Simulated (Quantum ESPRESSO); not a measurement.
# Ag: work function by face, part 3 of 6

Which face of Ag holds its electrons most tightly, and does packing explain the order?

Quantum ESPRESSO 7.5; plane-wave DFT, PBE, PseudoDojo norm-conserving pseudopotentials.

So far. Step 2 (Relaxing the ions of (111), PBE): The relaxation lowers the energy by 3 meV an atom. On the free atoms the largest force ends at 0.016 eV/Å. Step 6 (Potential by pp.x of (111)): On (111) the work function under PBEsol lies +0.14 eV from PBE's.

### Step 7. Relaxation with pw.x of (100), PBE

Level of this step: plane-wave DFT, PBE, GBRV ultrasoft pseudopotentials (Quantum ESPRESSO 7.5).

File 100.relax.in:

```
&control
  prefix = '100.relax'
  outdir = './out'
  pseudo_dir = './pseudo'
  nstep = 40
  forc_conv_thr = 0.001
  calculation = 'relax'
/
&system
  ibrav = 0
  nat = 5
  ntyp = 1
  ecutwfc = 40
  ecutrho = 200
  occupations = 'smearing'
  smearing = 'mv'
  degauss = 0.02
/
&electrons
  conv_thr = 1e-07
  mixing_beta = 0.4
  electron_maxstep = 120
  mixing_mode = 'local-TF'
/
&ions
/
ATOMIC_SPECIES
  Ag  107.8682  ag_pbe_v1.4.uspp.F.UPF
CELL_PARAMETERS angstrom
  2.89206673505298 0.00000000000000 0.00000000000000
  0.00000000000000 2.89206673505298 0.00000000000000
  0.00000000000000 0.00000000000000 24.18000000000000
ATOMIC_POSITIONS crystal
  Ag  0.000000000000 0.000000000000 0.330851943755
  Ag  0.500000000000 0.500000000000 0.415425971878
  Ag  0.000000000000 0.000000000000 0.500000000000 0 0 0
  Ag  0.500000000000 0.500000000000 0.584574028122
  Ag  0.000000000000 0.000000000000 0.669148056245
K_POINTS automatic
  10 10 1 0 0 0
```

On the command line:

```bash
OMP_NUM_THREADS=1 mpirun -n 4 pw.x -nk 4 -in 100.relax.in > 100.relax.out
```

The log of the run:

```text
[banner, memory and clock lines left out]
Program PWSCF v.7.5 starts
[citation notice left out]

[...]
Message from routine setup:
[...]
bravais-lattice index     =            0
     lattice parameter (alat)  =       5.4652  a.u.
     unit-cell volume          =    1364.8016 (a.u.)^3
     number of atoms/cell      =            5
     number of atomic types    =            1
     number of electrons       =        95.00
     number of Kohn-Sham states=           58
     kinetic-energy cutoff     =      40.0000  Ry
     charge density cutoff     =     200.0000  Ry
     scf convergence threshold =      1.0E-07
     mixing beta               =       0.4000
     number of iterations used =            8  local-TF  mixing
     energy convergence thresh.=      1.0E-04
     force convergence thresh. =      1.0E-03
     Exchange-correlation=  SLA  PW   PBX  PBC
                           (   1   4   3   4   0   0   0)
     nstep                     =           40

[...]
PseudoPot. # 1 for Ag read from file:
     ./pseudo/ag_pbe_v1.4.uspp.F.UPF
     Pseudo is Ultrasoft + core correction, Zval = 19.0
     Generated by new atomic code, or converted to UPF format
     Using radial grid of  887 points,  6 beta functions with:
                l(1) =   0
                l(2) =   0
                l(3) =   1
                l(4) =   1
                l(5) =   2
                l(6) =   2
     Q(r) pseudized with  6 coefficients,  rinner =    1.300   1.300   1.300
                                                       1.300   1.300

     atomic species   valence    mass     pseudopotential
     Ag               19.00   107.86820     Ag( 1.00)

     16 Sym. Ops., with inversion, found

[...]
number of k points=    21  Marzari-Vanderbilt smearing, width (Ry)=  0.0200
[...]
Dense  grid:    65341 G-vectors     FFT dimensions: (  25,  25, 216)

     Smooth grid:    46535 G-vectors     FFT dimensions: (  24,  24, 192)

     Initial potential from superposition of free atoms

     starting charge      92.4998, renormalised to      95.0000

     negative rho (up, down):  3.379E-03 0.000E+00
     Starting wfcs are   65 randomized atomic wfcs

     per-process dynamical memory:    75.8 Mb

     Self-consistent Calculation

     iteration #  1     ecut=    40.00 Ry     beta= 0.40
     Davidson diagonalization with overlap
     ethr =  1.00E-02,  avg # of iterations =  6.3

     negative rho (up, down):  3.374E-02 0.000E+00

     total energy              =   -1478.04856402 Ry
     estimated scf accuracy    <       7.90946220 Ry

     iteration #  2     ecut=    40.00 Ry     beta= 0.40
[...]
negative rho (up, down):  5.108E-02 0.000E+00

[...]
total energy              =   -1477.80238836 Ry
     estimated scf accuracy    <       1.64553651 Ry

     iteration #  3     ecut=    40.00 Ry     beta= 0.40
[...]
negative rho (up, down):  4.914E-02 0.000E+00

[...]
total energy              =   -1478.04627098 Ry
     estimated scf accuracy    <       0.02737513 Ry

     iteration #  4     ecut=    40.00 Ry     beta= 0.40
[...]
negative rho (up, down):  4.211E-02 0.000E+00

[...]
total energy              =   -1478.04386232 Ry
     estimated scf accuracy    <       0.01379181 Ry

     iteration #  5     ecut=    40.00 Ry     beta= 0.40
[...]
negative rho (up, down):  3.974E-02 0.000E+00

[...]
total energy              =   -1478.04403811 Ry
     estimated scf accuracy    <       0.00523578 Ry

     iteration #  6     ecut=    40.00 Ry     beta= 0.40
[...]
negative rho (up, down):  2.624E-02 0.000E+00

[...]
total energy              =   -1478.04192578 Ry
     estimated scf accuracy    <       0.00474275 Ry

[...]
iteration # 11     ecut=    40.00 Ry     beta= 0.40
[...]
negative rho (up, down):  2.613E-03 0.000E+00

[...]
total energy              =   -1478.04028287 Ry
     estimated scf accuracy    <       0.00001939 Ry

     iteration # 12     ecut=    40.00 Ry     beta= 0.40
[...]
negative rho (up, down):  2.764E-03 0.000E+00

[...]
total energy              =   -1478.04028445 Ry
     estimated scf accuracy    <       0.00000301 Ry

     iteration # 13     ecut=    40.00 Ry     beta= 0.40
[...]
negative rho (up, down):  2.792E-03 0.000E+00

[...]
total energy              =   -1478.04028473 Ry
     estimated scf accuracy    <       0.00000021 Ry

     iteration # 14     ecut=    40.00 Ry     beta= 0.40
[...]
negative rho (up, down):  2.753E-03 0.000E+00

[...]
End of self-consistent calculation

          k = 0.0000 0.0000 0.0000 (  5907 PWs)   bands (ev):

   -87.0935 -87.0920 -87.0485 -86.8053 -86.8053 -50.6072 -50.5699 -50.5336
   -50.5336 -50.5254 -50.5254 -50.4946 -50.4690 -50.4690 -50.2709 -50.2709
   -50.2466 -50.2466 -50.2466 -50.2466  -2.5040  -1.6181  -1.3590  -1.2486
    -0.9397  -0.9124  -0.7257  -0.4893  -0.1372   0.0723   0.2706   0.2706
     0.6569   0.6569   0.9299   1.0819   1.2192   1.2192   1.2330   1.3105
     1.4119   1.6905   1.7298   1.7298   1.8848   1.9456   2.0633   2.0633
     3.0011   5.0530   6.2584   8.2809   8.8780   9.6156  11.0550  12.1122
    14.2741  14.3725

          k = 0.0000 0.1000 0.0000 (  5891 PWs)   bands (ev):

   -87.0928 -87.0914 -87.0481 -86.8047 -86.8047 -50.6049 -50.5719 -50.5404
   -50.5365 -50.5321 -50.5247 -50.4926 -50.4758 -50.4689 -50.2703 -50.2703
   -50.2543 -50.2543 -50.2460 -50.2459  -2.3070  -1.4614  -1.2662  -1.1352
    -0.8877  -0.7639  -0.6437  -0.3737  -0.0820   0.1425   0.2447   0.3036
     0.4995   0.6303   0.8509   1.0662   1.1064   1.1746   1.2014   1.2329
     1.4914   1.4923   1.7494   1.7967   1.8239   1.8688   1.9125   2.0767
     3.3732   5.3693   6.6674   8.4606   9.0745   9.7855  11.2424  12.2423
    14.3210  14.5317

[...]
the Fermi energy is     4.9987 ev

!    total energy              =   -1478.04028473 Ry
     estimated scf accuracy    <       0.00000004 Ry
     smearing contrib. (-TS)   =      -0.00088996 Ry
     internal energy E=F+TS    =   -1478.03939477 Ry

     The total energy is F=E-TS. E is the sum of the following terms:
     one-electron contribution =  -10460.70759409 Ry
     hartree contribution      =    5236.00679814 Ry
     xc contribution           =    -144.85240564 Ry
     ewald contribution        =    3891.51380683 Ry

     convergence has been achieved in  14 iterations

     negative rho (up, down):  2.753E-03 0.000E+00

     Forces acting on atoms (cartesian axes, Ry/au):

     atom    1 type  1   force =     0.00000000    0.00000000   -0.00359456
     atom    2 type  1   force =     0.00000000    0.00000000   -0.00475794
     atom    3 type  1   force =     0.00000000    0.00000000    0.00000000
     atom    4 type  1   force =     0.00000000    0.00000000    0.00475794
     atom    5 type  1   force =     0.00000000    0.00000000    0.00359456

     Total force =     0.008433     Total SCF correction =     0.000570

     BFGS Geometry Optimization
     Energy error            =      7.1E-05 Ry
     Gradient error          =      4.8E-03 Ry/Bohr

     number of scf cycles    =   1
     number of bfgs steps    =   0

     energy             new  =   -1478.0402847296 Ry

     new trust radius        =       0.0047579413 bohr
     new conv_thr            =       0.0000001000 Ry

ATOMIC_POSITIONS (crystal)
Ag               0.0000000000        0.0000000000        0.3307732772
Ag               0.5000000000        0.5000000000        0.4153218447
Ag               0.0000000000        0.0000000000        0.5000000000    0   0   0
Ag               0.5000000000        0.5000000000        0.5846781553
Ag               0.0000000000        0.0000000000        0.6692267228

[...]
NEW-OLD atomic charge density approx. for the potential

     negative rho (up, down):  2.732E-03 0.000E+00

     per-process dynamical memory:    96.9 Mb

[...]
!    total energy              =   -1478.04035414 Ry
[...]
Total force =     0.007960     Total SCF correction =     0.000555
[...]
number of bfgs steps    =   1
[...]
energy             new  =   -1478.0403541450 Ry
[...]
WARNING: bfgs curvature condition failed, Theta= 0.849
     new trust radius        =       0.0052337354 bohr
[...]
!    total energy              =   -1478.04042887 Ry
[...]
Total force =     0.007683     Total SCF correction =     0.000081
[...]
number of bfgs steps    =   2
[...]
energy             new  =   -1478.0404288683 Ry
[...]
new trust radius        =       0.0078506032 bohr
[...]
!    total energy              =   -1478.04053828 Ry
[...]
Total force =     0.007162     Total SCF correction =     0.000048
[...]
number of bfgs steps    =   3
[...]
energy             new  =   -1478.0405382820 Ry
[...]
new trust radius        =       0.0117759047 bohr
[...]
!    total energy              =   -1478.04069352 Ry
[...]
!    total energy              =   -1478.04113022 Ry
[...]
Total force =     0.004958     Total SCF correction =     0.000145
[...]
number of bfgs steps    =   6
[...]
energy             new  =   -1478.0411302209 Ry
[...]
new trust radius        =       0.0397436785 bohr
[...]
Self-consistent Calculation

     iteration #  1     ecut=    40.00 Ry     beta= 0.40
     Davidson diagonalization with overlap
     ethr =  1.00E-06,  avg # of iterations =  6.7

     negative rho (up, down):  3.112E-03 0.000E+00

     total energy              =   -1478.04198864 Ry
     estimated scf accuracy    <       0.01299463 Ry

[...]
iteration # 11     ecut=    40.00 Ry     beta= 0.40
[...]
negative rho (up, down):  2.671E-03 0.000E+00

[...]
End of self-consistent calculation

          k = 0.0000 0.0000 0.0000 (  5907 PWs)   bands (ev):

   -87.0615 -87.0609 -86.9881 -86.8070 -86.8070 -50.5608 -50.5381 -50.4980
   -50.4980 -50.4942 -50.4942 -50.4443 -50.4119 -50.4119 -50.2722 -50.2718
   -50.2481 -50.2481 -50.2481 -50.2481  -2.3881  -1.5835  -1.2524  -1.1539
    -0.9125  -0.8943  -0.7084  -0.4701  -0.1268   0.0629   0.3648   0.3648
     0.6875   0.6875   0.9304   1.0442   1.2436   1.2436   1.3020   1.3126
     1.4415   1.7123   1.7449   1.7449   1.8909   1.9488   2.0562   2.0562
     2.9494   5.0111   6.1784   8.2752   8.8758   9.6150  11.0815  12.0471
    14.0822  14.4124

          k = 0.0000 0.1000 0.0000 (  5891 PWs)   bands (ev):

   -87.0609 -87.0604 -86.9876 -86.8065 -86.8065 -50.5587 -50.5386 -50.5057
   -50.5044 -50.4969 -50.4935 -50.4431 -50.4191 -50.4115 -50.2715 -50.2714
   -50.2558 -50.2558 -50.2475 -50.2475  -2.1911  -1.4222  -1.1623  -1.0389
    -0.8644  -0.7411  -0.6227  -0.3528  -0.0627   0.1357   0.3203   0.3982
     0.5174   0.6722   0.8509   1.0873   1.1027   1.2010   1.2230   1.2635
     1.5066   1.5276   1.7403   1.8063   1.8308   1.8758   1.9159   2.0688
     3.3280   5.3236   6.5853   8.4545   9.0711   9.7825  11.2671  12.1715
    14.1848  14.5678

[...]
-87.0506 -87.0506 -86.9785 -86.7969 -86.7969 -50.5717 -50.5705 -50.5668
```

Elapsed: 6.8 min, on 4 MPI ranks of Arm Neoverse V2, shared host; peak memory 0.63 GiB.

Step by step:

| step | energy less that of the first step (eV) | largest force (eV/Å) |
| --- | --- | --- |
| 1 | 0.0000 | 0.1223 |
| 2 | -0.0009 | 0.1107 |
| 3 | -0.0020 | 0.1016 |
| 4 | -0.0035 | 0.0970 |
| 5 | -0.0056 | 0.0978 |
| 6 | -0.0083 | 0.0963 |
| 7 | -0.0115 | 0.0900 |
| 8 | -0.0145 | 0.0784 |
| 9 | -0.0160 | 0.0694 |
| 10 | -0.0163 | 0.0659 |
| 11 | -0.0168 | 0.0482 |
| 12 | -0.0173 | 0.0090 |

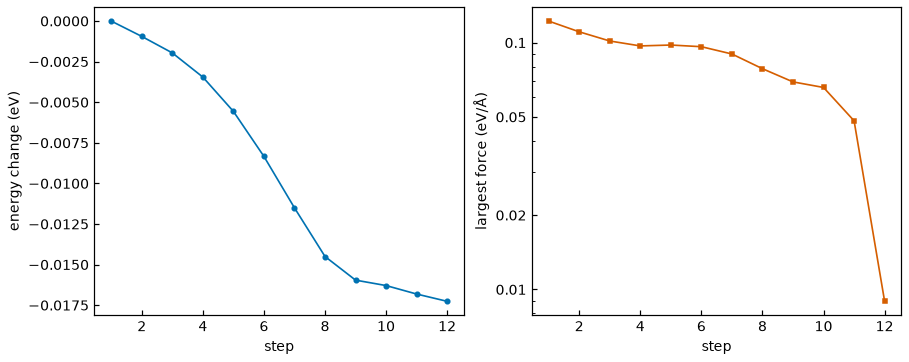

Energy and largest force along the relaxation.

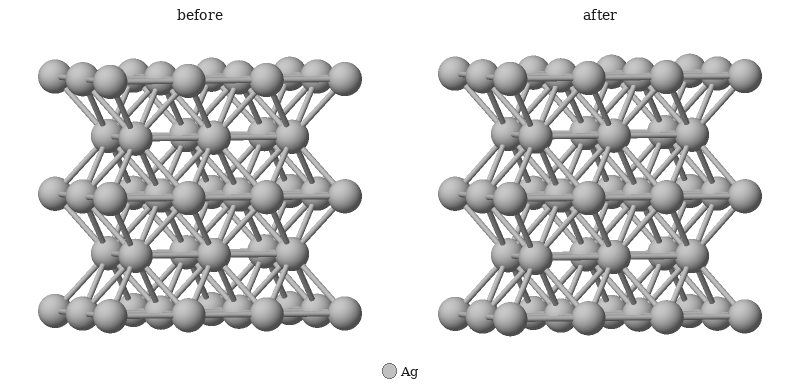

Before and after, at one scale.

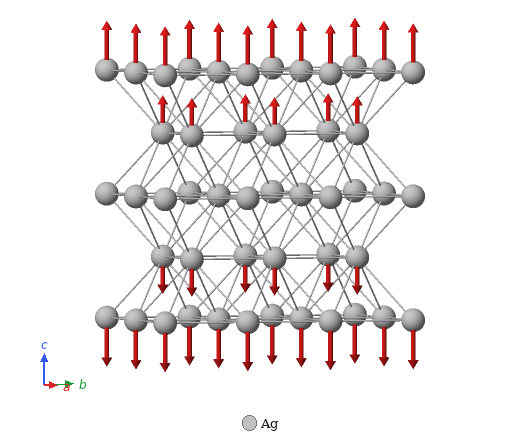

Displacements in the relaxation, exaggerated; the longest in the cell stands for 0.10 Å. 2×3×1 cells are drawn. Some periodic images of atoms are drawn too.

The atoms that moved most (Å):

| atom | dx | dy | dz | length |
| --- | --- | --- | --- | --- |
| Ag5 | 0.000 | 0.000 | 0.103 | 0.103 |
| Ag1 | 0.000 | 0.000 | -0.103 | 0.103 |
| Ag4 | 0.000 | 0.000 | 0.072 | 0.072 |
| Ag2 | 0.000 | 0.000 | -0.072 | 0.072 |

Final coordinates:

```xyz
5
Lattice="2.8921 0.0000 0.0000 0.0000 2.8921 0.0000 0.0000 0.0000 24.1800" Properties=species:S:1:pos:R:3
Ag    0.0000    0.0000    7.8972
Ag    1.4460    1.4460    9.9727
Ag    0.0000    0.0000   12.0900
Ag    1.4460    1.4460   14.2073
Ag    0.0000    0.0000   16.2828
```

The relaxation lowers the energy by 3 meV an atom. On the free atoms the largest force ends at 0.009 eV/Å.

Numbers from this step:

| Item | Value |
| --- | --- |
| free energy | -20109.7798 eV |
| Fermi energy | 4.986 eV |

### Step 8. SCF with pw.x of (100), PBE

Level of this step: plane-wave DFT, PBE, PseudoDojo norm-conserving pseudopotentials (Quantum ESPRESSO 7.5).

File 100.pbe.in:

```
&control
  prefix = '100.pbe'
  outdir = './out'
  pseudo_dir = './pseudo'
  calculation = 'scf'
  tprnfor = .true.
/
&system
  ibrav = 0
  nat = 5
  ntyp = 1
  ecutwfc = 74
  ecutrho = 296
  occupations = 'smearing'
  smearing = 'mv'
  degauss = 0.02
/
&electrons
  conv_thr = 1e-07
  mixing_beta = 0.4
  electron_maxstep = 120
  mixing_mode = 'local-TF'
/
ATOMIC_SPECIES
  Ag  107.8682  Ag.dojo-sr-pbe-0.4.1-standard.upf
CELL_PARAMETERS angstrom
  2.89206673505298 0.00000000000000 0.00000000000000
  0.00000000000000 2.89206673505298 0.00000000000000
  0.00000000000000 0.00000000000000 24.18000000000000
ATOMIC_POSITIONS crystal
  Ag  0.000000000000 0.000000000000 0.326602437500
  Ag  0.500000000000 0.500000000000 0.412437775000
  Ag  0.000000000000 0.000000000000 0.500000000000
  Ag  0.500000000000 0.500000000000 0.587562225000
  Ag  0.000000000000 0.000000000000 0.673397562500
K_POINTS automatic
  10 10 1 0 0 0
```

On the command line:

```bash
OMP_NUM_THREADS=1 mpirun -n 4 pw.x -nk 4 -in 100.pbe.in > 100.pbe.out
```

The log of the run:

```text
[banner, memory and clock lines left out]
Program PWSCF v.7.5 starts
[citation notice left out]

[...]
Message from routine setup:
[...]
bravais-lattice index     =            0
     lattice parameter (alat)  =       5.4652  a.u.
     unit-cell volume          =    1364.8016 (a.u.)^3
     number of atoms/cell      =            5
     number of atomic types    =            1
     number of electrons       =        95.00
     number of Kohn-Sham states=           58
     kinetic-energy cutoff     =      74.0000  Ry
     charge density cutoff     =     296.0000  Ry
     scf convergence threshold =      1.0E-07
     mixing beta               =       0.4000
     number of iterations used =            8  local-TF  mixing
     Exchange-correlation= PBE
                           (   1   4   3   4   0   0   0)

[...]
PseudoPot. # 1 for Ag read from file:
     ./pseudo/Ag.dojo-sr-pbe-0.4.1-standard.upf
     Pseudo is Norm-conserving + core correction, Zval = 19.0
     Generated using ONCVPSP code by D. R. Hamann
     Using radial grid of 1538 points,  6 beta functions with:
                l(1) =   0
                l(2) =   0
                l(3) =   1
                l(4) =   1
                l(5) =   2
                l(6) =   2

     atomic species   valence    mass     pseudopotential
     Ag               19.00   107.86820     Ag( 1.00)

     16 Sym. Ops., with inversion, found

[...]
number of k points=    21  Marzari-Vanderbilt smearing, width (Ry)=  0.0200
[...]
Dense  grid:   117155 G-vectors     FFT dimensions: (  30,  30, 256)

     Initial potential from superposition of free atoms

     starting charge      94.9977, renormalised to      95.0000

     negative rho (up, down):  9.723E-06 0.000E+00
     Starting wfcs are   50 randomized atomic wfcs +    8 random wfcs

     per-process dynamical memory:   161.2 Mb

     Self-consistent Calculation

     iteration #  1     ecut=    74.00 Ry     beta= 0.40
     Davidson diagonalization with overlap
     ethr =  1.00E-02,  avg # of iterations =  7.0

     Threshold (ethr) on eigenvalues was too large:
     Diagonalizing with lowered threshold

     Davidson diagonalization with overlap
     ethr =  2.79E-04,  avg # of iterations =  2.8

     negative rho (up, down):  1.948E-08 0.000E+00

     total energy              =   -1550.13320948 Ry
     estimated scf accuracy    <       0.27332233 Ry

     iteration #  2     ecut=    74.00 Ry     beta= 0.40
[...]
total energy              =   -1550.10473502 Ry
     estimated scf accuracy    <       0.09425026 Ry

     iteration #  3     ecut=    74.00 Ry     beta= 0.40
[...]
total energy              =   -1550.11962314 Ry
     estimated scf accuracy    <       0.00671070 Ry

     iteration #  4     ecut=    74.00 Ry     beta= 0.40
[...]
total energy              =   -1550.11997898 Ry
     estimated scf accuracy    <       0.00110467 Ry

     iteration #  5     ecut=    74.00 Ry     beta= 0.40
[...]
total energy              =   -1550.11987831 Ry
     estimated scf accuracy    <       0.00039072 Ry

     iteration #  6     ecut=    74.00 Ry     beta= 0.40
[...]
total energy              =   -1550.11990687 Ry
     estimated scf accuracy    <       0.00011923 Ry

     iteration #  7     ecut=    74.00 Ry     beta= 0.40
[...]
total energy              =   -1550.11992256 Ry
     estimated scf accuracy    <       0.00004924 Ry

     iteration #  8     ecut=    74.00 Ry     beta= 0.40
[...]
total energy              =   -1550.11993345 Ry
     estimated scf accuracy    <       0.00000971 Ry

     iteration #  9     ecut=    74.00 Ry     beta= 0.40
[...]
total energy              =   -1550.11994207 Ry
     estimated scf accuracy    <       0.00000371 Ry

     iteration # 10     ecut=    74.00 Ry     beta= 0.40
[...]
total energy              =   -1550.11994383 Ry
     estimated scf accuracy    <       0.00000033 Ry

     iteration # 11     ecut=    74.00 Ry     beta= 0.40
[...]
End of self-consistent calculation

          k = 0.0000 0.0000 0.0000 ( 14765 PWs)   bands (ev):

   -87.0216 -87.0212 -86.9502 -86.7755 -86.7755 -50.5202 -50.4979 -50.4590
   -50.4590 -50.4555 -50.4555 -50.4069 -50.3751 -50.3751 -50.2417 -50.2414
   -50.2180 -50.2180 -50.2180 -50.2180  -2.3006  -1.5069  -1.1727  -1.0776
    -0.8417  -0.8248  -0.6528  -0.4213  -0.1001   0.0850   0.4412   0.4412
     0.7595   0.7595   0.9406   1.0589   1.2956   1.2956   1.3151   1.3792
     1.5035   1.7592   1.7741   1.7741   1.9225   1.9776   2.0777   2.0777
     2.9476   5.0036   6.1610   8.8582   9.3111  10.0117  11.5602  12.2776
    14.2912  14.7546

          k = 0.0000 0.1000 0.0000 ( 14765 PWs)   bands (ev):

   -87.0210 -87.0206 -86.9497 -86.7749 -86.7749 -50.5179 -50.4984 -50.4668
   -50.4655 -50.4580 -50.4547 -50.4059 -50.3826 -50.3748 -50.2411 -50.2409
   -50.2259 -50.2258 -50.2175 -50.2175  -2.1038  -1.3447  -1.0840  -0.9617
    -0.7940  -0.6705  -0.5652  -0.3019  -0.0315   0.1588   0.3884   0.4742
     0.5757   0.7462   0.8750   1.1002   1.1660   1.2398   1.2527   1.3293
     1.5593   1.5738   1.7617   1.8368   1.8618   1.9004   1.9422   2.0897
     3.3278   5.3147   6.5698   9.0345   9.5050  10.1752  11.7412  12.3942
    14.3976  14.8115

[...]
the Fermi energy is     5.0189 ev

!    total energy              =   -1550.11994409 Ry
     estimated scf accuracy    <       0.00000007 Ry
     smearing contrib. (-TS)   =      -0.00104505 Ry
     internal energy E=F+TS    =   -1550.11889904 Ry

     The total energy is F=E-TS. E is the sum of the following terms:
     one-electron contribution =  -10082.21731003 Ry
     hartree contribution      =    5052.10935775 Ry
     xc contribution           =    -231.50142707 Ry
     ewald contribution        =    3711.49048032 Ry

     convergence has been achieved in  11 iterations

     Forces acting on atoms (cartesian axes, Ry/au):

     atom    1 type  1   force =     0.00000000    0.00000000    0.00038574
     atom    2 type  1   force =     0.00000000    0.00000000    0.00043155
     atom    3 type  1   force =     0.00000000    0.00000000    0.00000000
     atom    4 type  1   force =     0.00000000    0.00000000   -0.00043155
     atom    5 type  1   force =     0.00000000    0.00000000   -0.00038574

     Total force =     0.000819     Total SCF correction =     0.001125
     SCF correction compared to forces is large: reduce conv_thr to get better values

[...]
```

Wall time 83 s (4 MPI ranks); peak memory 0.95 GiB; 5.5 min of CPU time.

Numbers from this step:

| Item | Value |
| --- | --- |
| free energy | -21090.4563 eV |
| Fermi energy | 5.019 eV |

[end of part 3 of 6]

[Logs are printed without paths, hosts, clocks, repeated set-up lines and the standing remarks that a program may print on its own settings, such as how far it seeks lower states.]

[Hosts, paths, dates, database ids (printed as entryN), source tags and the programs' standing remarks are cut or masked in the printed files.]

[Maps of the electrostatic potential energy from the unnamed code leave out the sawtooth potential of an applied field or a dipole correction, so their vacuum need not be flat; planar profiles and work functions include it.]
